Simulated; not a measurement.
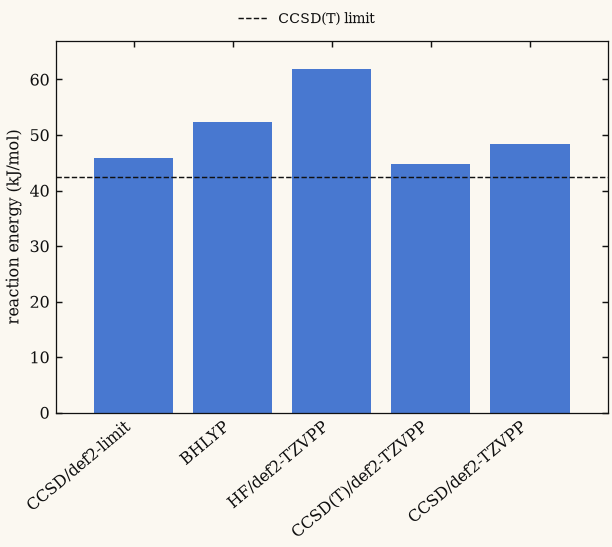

Electronic reaction energy of C₂H₈OSi₂ (CC[Si]O[SiH3]) [singlet] + C₂H₇BS (CCBS) → C₂H₉BSSi (CCBS[SiH3]) + C₂H₆OSi (CC[Si]O) [singlet] (SMILES in brackets) at several levels (functionals in def2-TZVPP unless a basis is named), isolated molecules at PBE0-D4 triple-zeta geometries, minima by their frequencies, no zero-point or thermal terms. The line is frozen-core CCSD(T) at the basis limit (MP2 extrapolated from triple and quadruple zeta, plus CCSD(T) less MP2 in a smaller set). The distance of CCSD(T)/def2-TZVPP and CCSD/def2-TZVPP to the limit includes basis error.

### What range do the values span, the line included?

From 42.4 kJ/mol (CCSD(T) limit) to 61.9 kJ/mol (HF/def2-TZVPP).

### Give the values.

```
             level  kJ/mol  less CCSD(T) limit
   CCSD/def2-limit    45.8                 3.5
             BHLYP    52.4                10.0
     HF/def2-TZVPP    61.9                19.6
CCSD(T)/def2-TZVPP    44.8                 2.5
   CCSD/def2-TZVPP    48.3                 6.0
     CCSD(T) limit    42.4                 0.0
```

Note: one conformer of each flexible molecule.
